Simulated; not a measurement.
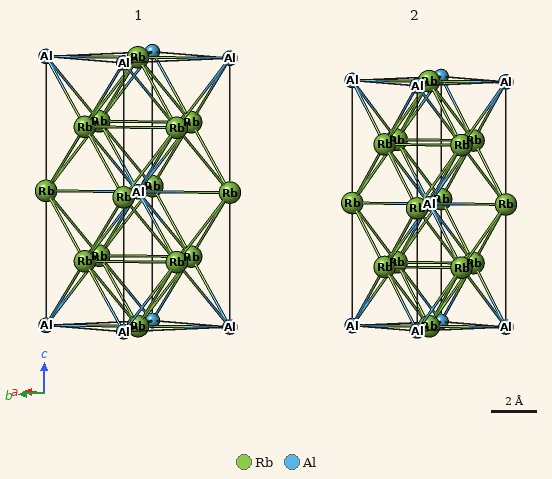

Two geometries of crystalline Rb$_{3}$Al (built on the TiAl3 (D0_22)_139 type) (coarse preliminary run), drawn at one scale. One is the start of a relaxation, the other its converged end. The picture is a ball-and-stick view of the conventional cell (2 times the calculation's cell), seen from a free direction. Lengths and directions refer to the drawn axes.

All numbers below come from an electronic-structure code, DFT PBE, scalar-relativistic, plane waves, PAW. Set-up: plane-wave cutoff 420 eV; k-point mesh 6 × 6 × 6; occupations gaussian; smearing width 0.1 eV; no spin polarisation; cell and atoms relaxed; force threshold 0.04 eV/Å; at most 70 steps.

Which of the two is the end point?

Answer. Structure 1 is the relaxed one. Case: TiAl3 (D0_22) type (I4/mmm, No. 139). No atom moves by more than 0.005 Å relative to the cell. The volume changes by +57.0 %, with a = b 4.990 → 5.970 Å (+19.7 %), c 11.146 → 12.224 Å (+9.7 %). Near-neighbour distances that change, for instance: Al–Rb 3.528 → 4.222 Å, Rb–Rb 3.528 → 4.222 Å, Rb–Rb 3.740 → 4.272 Å, Al–Rb 3.740 → 4.272 Å. The space group stays I4/mmm (No. 139). After 4 accepted moves (5 points after the start) the energy has fallen by 293 meV per atom. All forces vanish by symmetry, so only the cell relaxes. Pressure: 6.41 GPa at the start and 0.10 GPa at the end. At 1 point the geometry stayed and the basis and grid were re-selected for the new cell (energy shift of 4.2 meV per atom at most each time). Cost: 15 s on 1 thread of Intel(R) Xeon(R) 6975P-C (Granite Rapids), on a shared host, peak memory 0.51 GiB.
